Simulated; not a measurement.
## Electronic structure of AlBr$_{2}$Cl (SMILES [Cl][Al]([Br])[Br]) in real space

The calculation's input:

```
crystal:
  periodic: [false, false, false]
  atoms:
    - { symbol: Cl, position_ang: [-0.0341, 0.5093, 2.1878] }
    - { symbol: Al, position_ang: [-0.0174, -0.0023, 0.0358] }
    - { symbol: Br, position_ang: [1.2166, -1.8825, -0.6752] }
    - { symbol: Br, position_ang: [-1.1096, 1.3152, -1.5686] }
basis:
  gaussian:
    orbitals: def2-SVP
hamiltonian:
  xc: blyp
output:
  orbitals: {}
  forces: true
```

Run with:

```sh
python albr2cl_methods.py
```

Not at a stationary point (largest force 1.4 eV/Å).

All numbers below come from an electronic-structure code, SCF blyp, Gaussian basis.

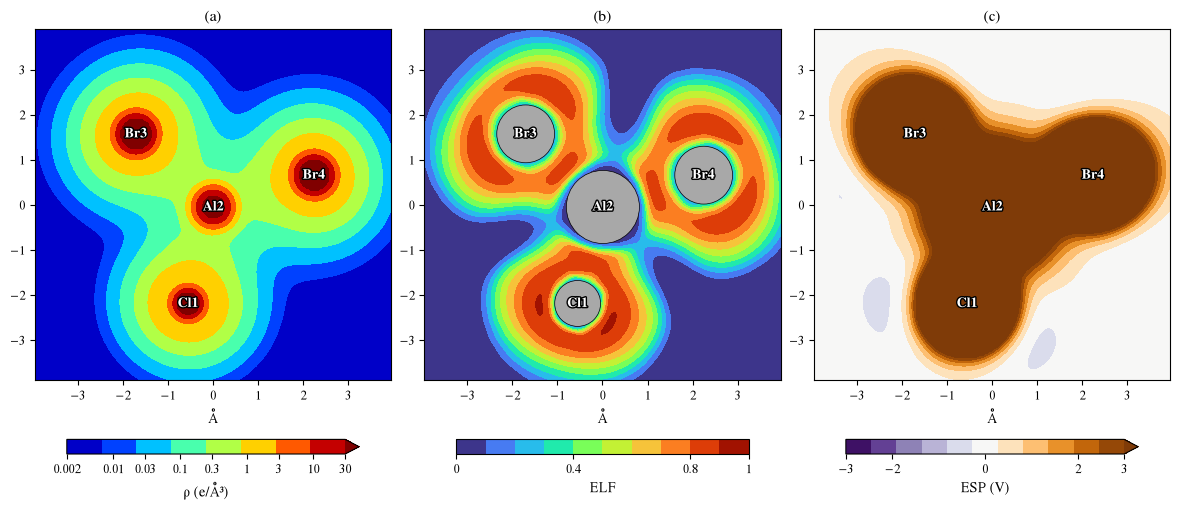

Figure 1. (a) total electron density; (b) ELF; (c) electrostatic potential on the molecular plane. Grey discs cover the atomic cores in the ELF map.

### Describe what can be read from this map.

- The plane passes through Cl, Al and Br nuclei.
- Al–Cl (2.21 Å): ρ at the midpoint is about 0.58 e/Å³; the ELF peaks at about 0.85 in the valence shell of Cl, 1.0 Å from its nucleus, and is about 0.80 at the midpoint.
- Al–Br (2.35 Å): ρ is about 0.56 e/Å³ halfway; the ELF peaks at about 0.85 in the valence shell of Br, 1.1 Å from its nucleus, and is about 0.85 at the midpoint.
- The ELF also peaks beside Cl1, Br4 and Br3, away from the bonds: lone-pair regions.
- In this plane, outside the dense part of the molecule, the potential is most negative (−0.3 V) near Cl1.

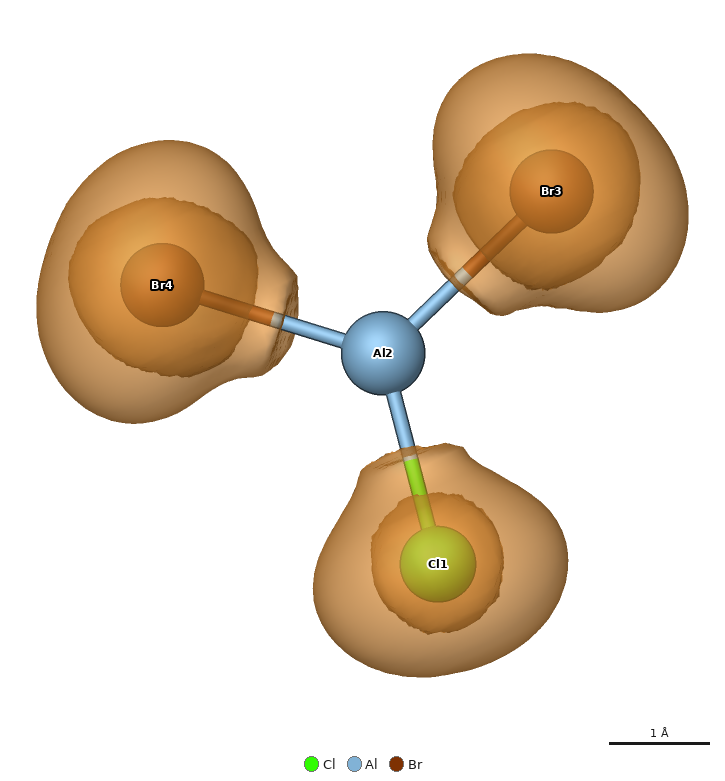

Figure 2. Isosurface of the electron localisation function at 0.75 (orange), seen across its widest extent. Only the valence region is drawn (cores and ρ < 0.01 e/Å³ removed).

### Identify the bonds, lone pairs and shells in this picture.

The surface consists of two regions on Br in which the atom's valence shell and bonds are merged and one region on Cl in which the atom's valence shell and bonds are merged.

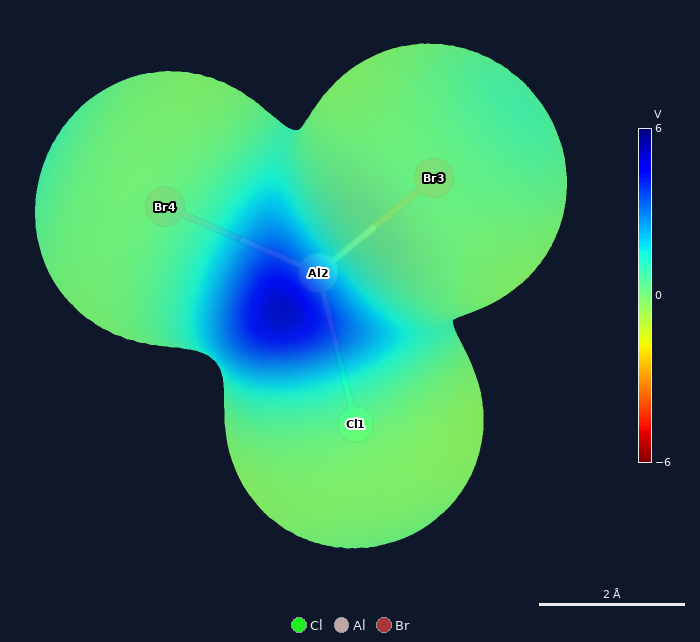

Figure 3. The molecular electrostatic potential painted on the density surface at 0.004 e/bohr³, seen at a tilt; the colour scale runs from red (negative) to blue (positive).

### Describe the electrostatic potential map.

The most negative region (about −0.3 V) lies over Cl1, the most positive (about +5.2 V, or +120 kcal/mol for a unit charge) over Al2. Cl1 shows a σ-hole: about +0.3 V at the tip opposite its bond, against about −0.2 V on its flanks. Br3 shows a σ-hole: about +0.8 V, or +18 kcal/mol for a unit charge at the tip opposite its bond, against about −0.1 V on its flanks. Br4 shows a σ-hole: about +0.9 V, or +21 kcal/mol for a unit charge at the tip opposite its bond, against about 0.0 V on its flanks.

Time and hardware: the run behind this (4 atoms in its input) needed 2.5 s (wall time) on one thread of Arm Neoverse V2. The host was shared, and the program was a development build.
